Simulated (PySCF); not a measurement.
GeCl (doublet)

```xyz
2

Ge    0.0000    0.0000   -0.7001
Cl    0.0000    0.0000    1.4799
```

Theory: PBE0/def2-TZVPPD, non-relativistic Hamiltonian with scalar-relativistic core potentials where named, at a bond length of 2.180 Å in PySCF 2.14.0.

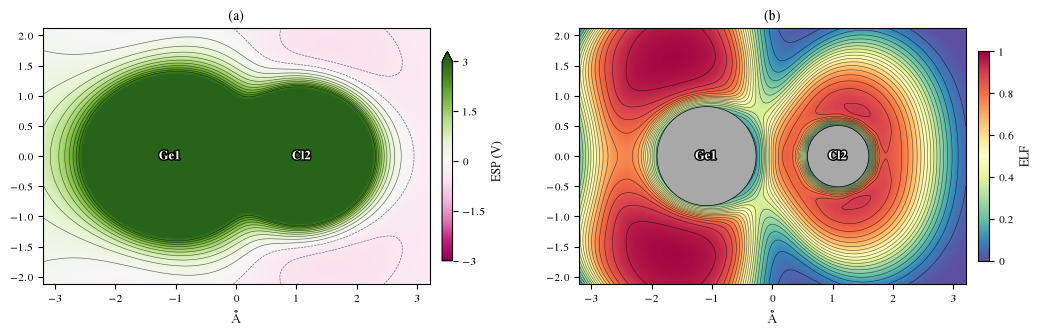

Figure 1. (a) electrostatic potential; (b) ELF on a plane that holds the molecular axis. Grey discs cover the atomic cores in the ELF map.

**Read the bonding off the picture.**

The plane passes through Ge and Cl nuclei.
Ge–Cl (2.18 Å): the ELF peaks at about 0.85 in the valence shell of Cl, 0.8 Å from its nucleus, and is about 0.65 at the midpoint.
The ELF also peaks beside Cl2, away from the bonds: non-bonding electrons, paired or unpaired.
In this plane, outside the dense part of the molecule, the potential is most negative (−0.6 V) near Cl2.

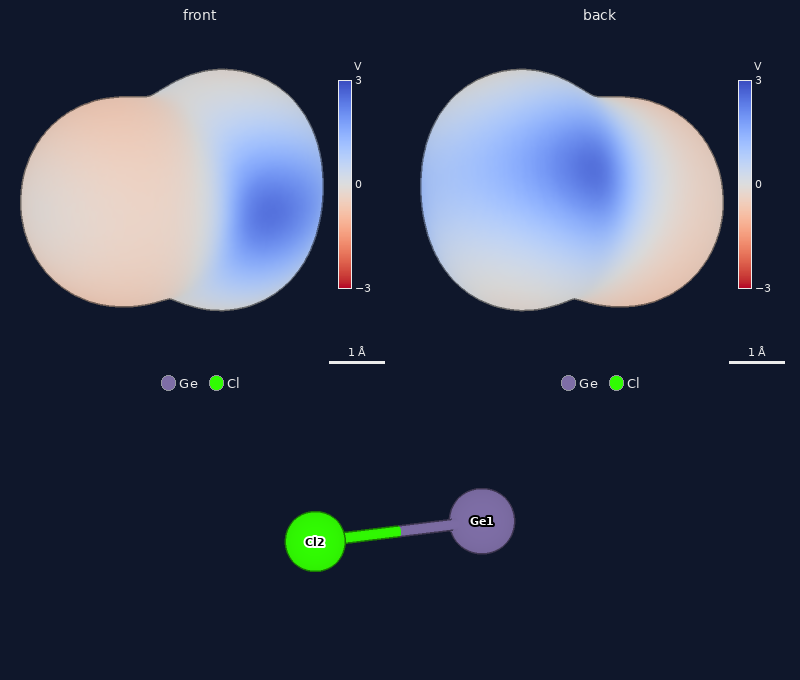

Figure 2. The electrostatic potential painted on the density surface at 0.002 e/bohr³, seen from the front and from behind; red is negative and blue positive. The bare structure is drawn below in the same view.

**Which sites attract a positive test charge, and which a negative one?**

A positive charge is drawn to the negative regions and a negative charge to the positive ones. The most negative region (about −0.6 V, or −14 kcal/mol for a unit charge) lies over Cl2, the most positive (about +2.4 V, or +55 kcal/mol for a unit charge) over Ge1.
